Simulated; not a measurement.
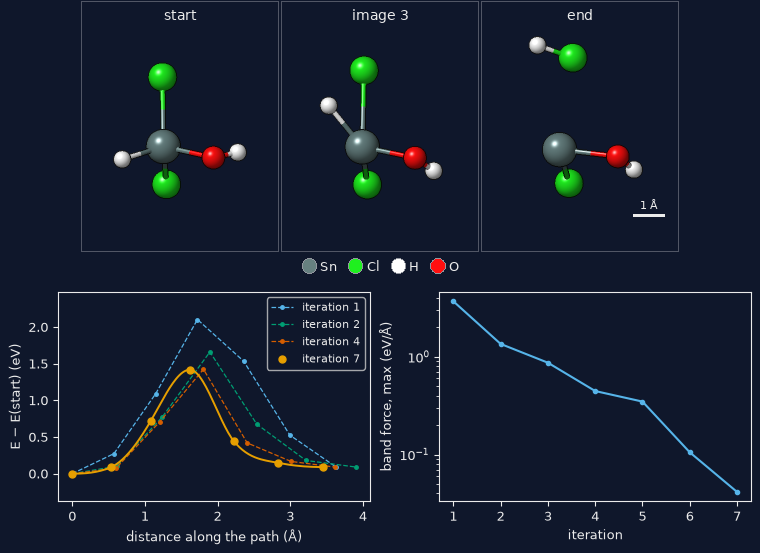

NEB run on SnH2OCl2. Images are numbered from 0 (start) to 6 (end). The plot follows the band through its iterations. Style: ball-and-stick. Shown at a tilt.

The calculation used an electronic-structure code, RKS PBE/def2-SVP. Set-up: 5 movable images; climbing image; force threshold 0.05 eV/Å; iteration limit 60; starting path through a guess of the saddle point.

**Did the band converge, and can the barrier be trusted?**

The result is final at these settings. The band converged in 7 iterations. The largest component of the band force went from 3.7 to 0.041 eV/Å. The climbing image converged on the top of the path. Its vibrational analysis gives one imaginary mode (876i cm⁻¹), as a transition state must have. The first iteration put the highest image at 2.10 eV. Forward barrier 1.42 eV, backward barrier 1.33 eV, with image 3 at the top; the reaction energy is +0.09 eV.

Cost: 60 s on 2 threads of Arm Neoverse V1, on a shared host, peak memory 0.13 GiB.
